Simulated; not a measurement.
# Simulated STM of Ir(221), part 3 of 3

Wanted: filled- and empty-state images of Ir(221).

Plane-wave DFT, LDA, built-in PAW (the session's first sound run).

So far, work function, upper face (eV): step 2 (relaxation) 5.54; step 3 (images and spectra) 5.54.

## (4) The same run with other settings

Level of this step: plane-wave DFT, LDA, built-in PAW; Tersoff-Hamann images.

A run with a changed input: it repeats the earlier run that gave the images with kpoints.mp_grid.grid from [22, 8, 1] to [6, 2, 1]; its output block differs too.

input.yaml

```yaml
crystal:
  lattice:
    - [2.71529004, 0.0, 0.0]
    - [0.0, 8.14587012, 0.0]
    - [0.0, 0.0, 25.96]
  atoms:
    - { symbol: Ir, position: [0.5, 0.83333333, 0.3274268105] }
    - { symbol: Ir, position: [0.0, 0.11111111, 0.3520801233] }
    - { symbol: Ir, position: [0.5, 0.38888889, 0.3767334361] }
    - { symbol: Ir, position: [0.0, 0.66666667, 0.4013867488] }
    - { symbol: Ir, position: [0.5, 0.94444444, 0.4260400616] }
    - { symbol: Ir, position: [0.0, 0.2238380264, 0.4479894957] }
    - { symbol: Ir, position: [0.5, 0.5001841348, 0.4734400856] }
    - { symbol: Ir, position: [0.0, 0.7780873599, 0.4982462502] }
    - { symbol: Ir, position: [0.5, 0.0546994195, 0.5213307186] }
    - { symbol: Ir, position: [0.0, 0.3295809381, 0.5450539314] }
    - { symbol: Ir, position: [0.5, 0.6084958693, 0.5690544239] }
    - { symbol: Ir, position: [0.0, 0.8925642595, 0.5980990498] }
    - { symbol: Ir, position: [0.5, 0.1694764803, 0.6174205567] }
    - { symbol: Ir, position: [0.0, 0.4422748837, 0.6406930743] }
    - { symbol: Ir, position: [0.5, 0.7086195639, 0.6626070505] }
kpoints:
  mp_grid: { grid: [6, 2, 1] }
hamiltonian:
  xc: lda
scf:
  occupations: { method: fermi_dirac, width: 0.05 }
  convergence: { dr2_threshold: 1.0e-09 }
  n_extra_bands: 30
efield:
  axis: 3
  dipole_correction: true
  ramp_position: 0.97
  ramp_width: 0.06
output:
  band_densities: [{ e_range: [-0.7, 0] }, { e_range: [0, 0.7] }]
  write_potential: true
  write_density: true
  volumetric_format: npy
```

Command:

```console
> dft run input.yaml --threads 4 --pin off --max-ram 6144MiB --backend cpu --events-out ev --progress --plain --runs-dir out
```

Numbers of over 12 decimals in the logs are rounded to 6 here.

Output:

```text
[...]
Crystal: 15 atoms, lattice volume = 574.194 Å³
Basis set: ecut = 420 eV, 11325 PW (Γ)
Bands: 158, of which v1, the nominal top of the filled ones, is band 128 counted from 1 (127 counted from 0)
Symmetry: 2 space group operations
[...]
k-points: 8 of 12
[...]
SCF iter   1: F=—  HF=-174941.674262 eV  |F-HF|=—  |Δ(HF+E_count)|=         —  Δρ=9.00e-3  dr2=3.61e0  ethr=1.77e-3  p=-0.009 e·Å  D=-2.92e-3 V/Å  ΔV_dip=0.08 eV  dr2_dipole=1.11e0  V_vac-E_F(+/−)=5.27/5.19 eV  ⟨swp⟩=8.1  Hψ=5644  notcnv=0  defer=54
[...]
SCF iter  11: F=-174941.605075 eV  HF=-174941.605075 eV  |F-HF|=2.04e-10  |Δ(HF+E_count)|=   2.36e-9  Δρ=2.13e-7  dr2=5.26e-10  ethr=1.00e-12  p=0.007 e·Å  D=2.36e-3 V/Å  ΔV_dip=-0.06 eV  dr2_dipole=4.08e-11  V_vac-E_F(+/−)=5.47/5.54 eV  ⟨swp⟩=15.1  Hψ=4362  notcnv=0
SCF 1 converged in 11 iterations: F = -174941.605075 eV  dr2 = 5.26e-10
[...]
SCF converged after 11 iterations
Free energy (F): -174941.605075 eV
[...]
Internal energy: -174941.456244 eV  (E = F + TS)
E sigma→0 (E₀):  -174941.530659 eV
Entropy (-TS):   -0.148831 eV (-9.922 meV/atom)
Fermi energy:    5.894595 eV
Dipole field:    D = 0.002368 V/Å  (p = 0.007514 e·Å, saw-weighted, corrected)
Work function:   Φ+ = 5.4744 eV   Φ− = 5.5359 eV
[...]
--- Band table (eV; the first three rows and the last of 8) ---
  k-point 0: bands = [... 124 lower, 5.1747, 5.2758, 5.5171, 5.5465, 5.7409, 5.8064, 5.9341, 6.0119, ... 26 higher]
  k-point 1: bands = [... 124 lower, 5.3495, 5.4169, 5.5233, 5.5479, 5.7219, 5.9902, 6.0989, 6.1399, ... 26 higher]
  k-point 2: bands = [... 124 lower, 5.1393, 5.2284, 5.5076, 5.5511, 5.7123, 5.7459, 5.9543, 5.9997, ... 26 higher]
  k-point 7: bands = [... 124 lower, 6.7283, 6.7509, 6.8199, 6.8389, 6.9516, 7.0185, 7.0888, 7.1554, ... 26 higher]
--- Band densities, each state counted as filled ---
  window                                       electrons  max residual (eV)  cut levels
  e_range: [-0.7, 0]                           12.500000             2.9e-6           0
  e_range: [0, 0.7]                            12.166667             5.9e-5           0
```

Elapsed: 27 s, on 4 threads of Arm Neoverse V2, shared host; peak memory 2.1 GiB.

```csv
quantity,this run,earlier run,difference
"work function, upper face (eV)",5.474,5.538,-0.064
"work function, lower face (eV)",5.536,5.592,-0.056
dipole along the normal (e·Å),0.007514,0.006587,9.3e-4
decay constant at -0.7 V (Å⁻¹),1.336,1.312,0.024
"corrugation at -0.7 V, setpoint from 3 Å (Å)",1.131,1.270,-0.14
decay constant at +0.7 V (Å⁻¹),1.218,1.225,-0.0072
"corrugation at +0.7 V, setpoint from 3 Å (Å)",1.402,1.298,0.10
```

What moves beyond 0.01 in its unit (for the dipole 0.5 % and 5e-5 e·Å, for corrugations under 0.1 Å a tenth of their size): dipole along the normal (+0.000927 e·Å), corrugation at -0.7 V, setpoint from 3 Å (-0.139 Å), corrugation at +0.7 V, setpoint from 3 Å (+0.104 Å), work function, upper face (-0.064 eV) and work function, lower face (-0.0564 eV), among others.

The change shows in the results, which are not taken further.

## (5) A changed input: hamiltonian.xc = "pbe"

This step: plane-wave DFT, LDA, built-in PAW; Tersoff-Hamann images, but for the change named below.

Another changed input: it repeats the earlier run that gave the images with hamiltonian.xc from lda to pbe; its output block differs too.

input.yaml: that of step 4 with these lines changed.

```diff
@@ -22,5 +22,5 @@
 kpoints:
-  mp_grid: { grid: [6, 2, 1] }
+  mp_grid: { grid: [22, 8, 1] }
 hamiltonian:
-  xc: lda
+  xc: pbe
 scf:
```

Output:

```text
[...]
Crystal: 15 atoms, lattice volume = 574.194 Å³
Basis set: ecut = 420 eV, 11325 PW (Γ)
Bands: 158, of which v1, the nominal top of the filled ones, is band 128 counted from 1 (127 counted from 0)
Symmetry: 2 space group operations
[...]
k-points: 60 of 176 (time reversal used)
[...]
SCF iter   1: F=—  HF=-179022.211800 eV  |F-HF|=—  |Δ(HF+E_count)|=         —  Δρ=9.67e-3  dr2=5.55e0  ethr=1.77e-3  p=-0.009 e·Å  D=-2.92e-3 V/Å  ΔV_dip=0.08 eV  dr2_dipole=1.15e0  V_vac-E_F(+/−)=4.88/4.81 eV  ⟨swp⟩=7.8  Hψ=39780  notcnv=0  defer=530
[...]
SCF iter  12: F=-179022.117539 eV  HF=-179022.117539 eV  |F-HF|=8.73e-11  |Δ(HF+E_count)|=   2.82e-9  Δρ=9.18e-8  dr2=1.15e-10  ethr=1.00e-12  p=0.007 e·Å  D=2.10e-3 V/Å  ΔV_dip=-0.05 eV  dr2_dipole=9.18e-13  V_vac-E_F(+/−)=5.18/5.23 eV  ⟨swp⟩=3.2  Hψ=18293  notcnv=0
SCF 1 converged in 12 iterations: F = -179022.117539 eV  dr2 = 1.15e-10
[...]
SCF converged after 12 iterations
Free energy (F): -179022.117539 eV
[...]
Internal energy: -179021.972742 eV  (E = F + TS)
E sigma→0 (E₀):  -179022.045140 eV
Entropy (-TS):   -0.144797 eV (-9.653 meV/atom)
Fermi energy:    6.230713 eV
Dipole field:    D = 0.002104 V/Å  (p = 0.006675 e·Å, saw-weighted, corrected)
Work function:   Φ+ = 5.1804 eV   Φ− = 5.2350 eV
[...]
--- Band table (eV; the first three rows and the last of 60) ---
  k-point 0: bands = [... 124 lower, 5.4929, 5.5708, 5.8424, 5.8466, 5.9992, 6.0768, 6.2328, 6.3165, ... 26 higher]
  k-point 1: bands = [... 124 lower, 5.5418, 5.6421, 5.6954, 5.8290, 5.9119, 6.1008, 6.2852, 6.3034, ... 26 higher]
  k-point 2: bands = [... 124 lower, 5.5382, 5.6224, 5.7878, 5.9232, 5.9581, 6.1187, 6.2465, 6.3298, ... 26 higher]
  k-point 59: bands = [... 124 lower, 7.0204, 7.0226, 7.1072, 7.1354, 7.2550, 7.3245, 7.3825, 7.4318, ... 26 higher]
--- Band densities, each state counted as filled ---
  window                                       electrons  max residual (eV)  cut levels
  e_range: [-0.7, 0]                           12.079545             2.9e-6           0
  e_range: [0, 0.7]                            13.363636             5.0e-4           0
```

Run time: 4.5 min. Hardware: 4 threads; peak memory 5.9 GiB; 18 min of CPU time.

Numbers from this step:

```yaml
energy_at_zero_smearing: -179022.0451 eV
work_function_upper_face: 5.180 eV
work_function_lower_face: 5.235 eV
dipole_along_the_normal: 0.006675 e·Å
decay_constant_at_minus_0p7_v: 1.263 Å⁻¹
decay_constant_at_plus_0p7_v: 1.173 Å⁻¹
step_between_the_vacuum_levels: -0.05460 eV
```

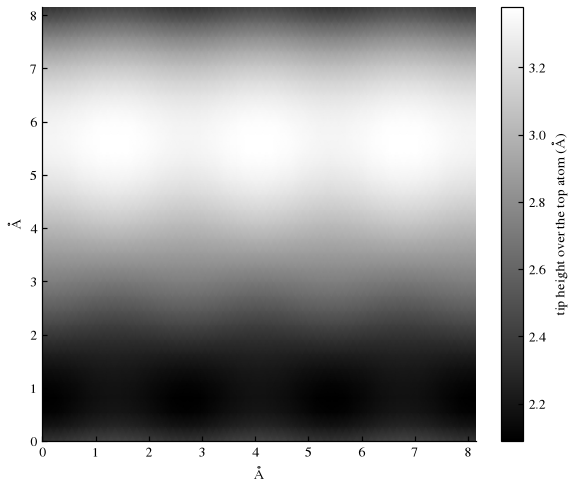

Tip height over the top atom over a1 and a2. Constant current at the density 1.329e-04 e/Å^3, sample bias -0.7 V. The cell is repeated, with its origin at the lower left corner.

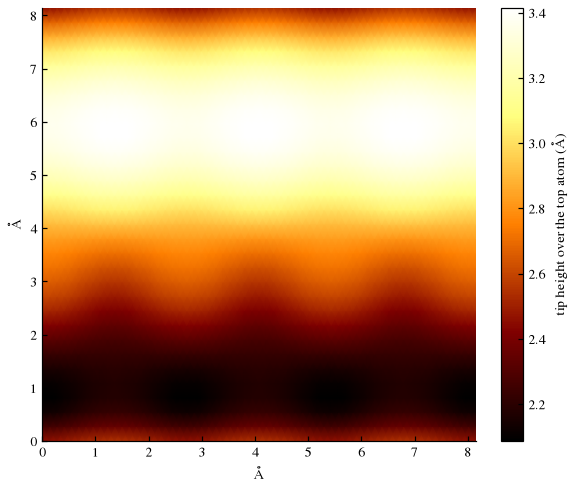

Tip height over the top atom over a1 and a2. Constant current at the density 1.833e-04 e/Å^3, sample bias +0.7 V. The cell is repeated, with its origin at the lower left corner.

```csv
quantity,this run,earlier run,difference
"work function, upper face (eV)",5.180,5.538,-0.36
"work function, lower face (eV)",5.235,5.592,-0.36
dipole along the normal (e·Å),0.006675,0.006587,8.8e-5
decay constant at -0.7 V (Å⁻¹),1.263,1.312,-0.049
"corrugation at -0.7 V, setpoint from 3 Å (Å)",1.295,1.270,0.025
decay constant at +0.7 V (Å⁻¹),1.173,1.225,-0.052
"corrugation at +0.7 V, setpoint from 3 Å (Å)",1.333,1.298,0.035
```

What moves beyond 0.01 in its unit (for the dipole 0.5 % and 5e-5 e·Å, for corrugations under 0.1 Å a tenth of their size): work function, upper face (-0.358 eV), work function, lower face (-0.357 eV), decay constant at +0.7 V (-0.0523 Å⁻¹), decay constant at -0.7 V (-0.0491 Å⁻¹) and corrugation at +0.7 V, setpoint from 3 Å (+0.0349 Å), among others.

## (6) What came out

* work function: 5.54 eV
* filled states, sample bias -0.2 V, setpoint the mean density at 3 Å: corrugation 1.5 Å, highest over Ir
* filled states, sample bias -0.2 V, setpoint the mean density at 4.5 Å: corrugation 1.1 Å, highest over Ir
* filled states, sample bias -0.7 V, setpoint the mean density at 3 Å: corrugation 1.3 Å, highest over Ir
* filled states, sample bias -0.7 V, setpoint the mean density at 4.5 Å: corrugation 1.00 Å, highest over Ir
* filled states, sample bias -1.5 V, setpoint the mean density at 3 Å: corrugation 1.2 Å, highest over Ir
* filled states, sample bias -1.5 V, setpoint the mean density at 4.5 Å: corrugation 0.93 Å, highest over Ir
* empty states, sample bias +0.2 V, setpoint the mean density at 3 Å: corrugation 1.3 Å, highest over Ir
* empty states, sample bias +0.2 V, setpoint the mean density at 4.5 Å: corrugation 1.1 Å, highest over Ir
* empty states, sample bias +0.7 V, setpoint the mean density at 3 Å: corrugation 1.3 Å, highest over Ir
* empty states, sample bias +0.7 V, setpoint the mean density at 4.5 Å: corrugation 0.98 Å, highest over Ir
* empty states, sample bias +1.5 V, setpoint the mean density at 3 Å: corrugation 1.3 Å, highest over Ir
* empty states, sample bias +1.5 V, setpoint the mean density at 4.5 Å: corrugation 1.0 Å, highest over Ir

In words: The bright spots lie over Ir in the filled states and over Ir in the empty states, with corrugations from 0.93 to 1.5 Å. Between 3 and 5 Å the density falls as exp(−2κz) with κ from 1.19 to 1.34 Å⁻¹, so the current drops by a factor of 11 to 15 per ångström. On this stepped face the corrugation is mostly the profile of the step. The Tersoff-Hamann model takes an s-wave tip and leaves out forces between tip and sample. The in-plane cell was held at the value typed in, not relaxed. Spin-orbit coupling is left out, which matters for the bands of elements this heavy.

[Logs are printed without paths, hosts, clocks, repeated set-up lines and the standing remarks that a program may print on its own settings, such as how far it seeks lower states.]

[Hosts, paths, dates, database ids (printed as entryN), source tags and the programs' standing remarks are cut or masked in the printed files.]
